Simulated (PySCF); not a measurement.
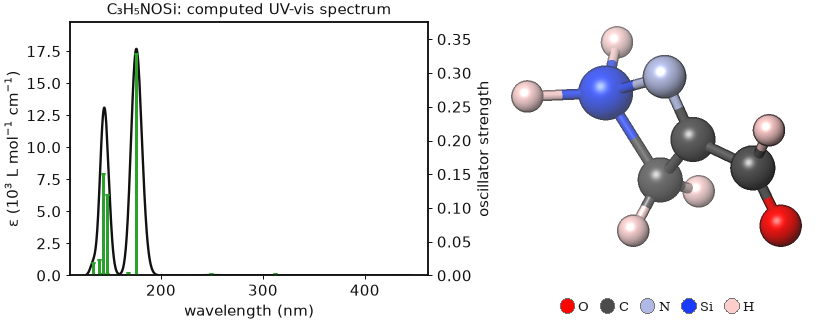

Computed absorption of C₃H₅NOSi, SMILES O=CC1=N[SiH2]C1. Vertical TDHF excitations, HF/def2-SVPD in PySCF 2.14.0, at a PBE0-D3(BJ)/def2-SVP geometry (no frequency check), gas phase. The lowest 10 singlet states are shown; each is broadened by a Gaussian of 1/e half-width 0.30 eV. Sticks give oscillator strengths (right axis).

Which of the computed transitions is the brightest, and what character does the calculation give it?

S3 at 7.05 eV (176 nm), f = 0.327, mainly HOMO−2 → LUMO (81 %).

Where is the lowest singlet, and is it bright?

S1 lies at 3.98 eV (312 nm) with f = 0.000, mainly HOMO → LUMO (77 %); it is dark or nearly so.

Where is the maximum of the broadened curve, and how high is it?

At about 7.1 eV (176 nm), with ε near 18000 L mol⁻¹ cm⁻¹.

Caveats: one conformer of a flexible molecule; core orbitals are frozen in the response.

Cost: the TDDFT HF/def2-SVPD run behind this (11 atoms in its input) took 36 s of wall time on one thread of Arm Neoverse V1, with a peak memory of 0.73 GiB. The host was shared with other jobs, which can slow a run.
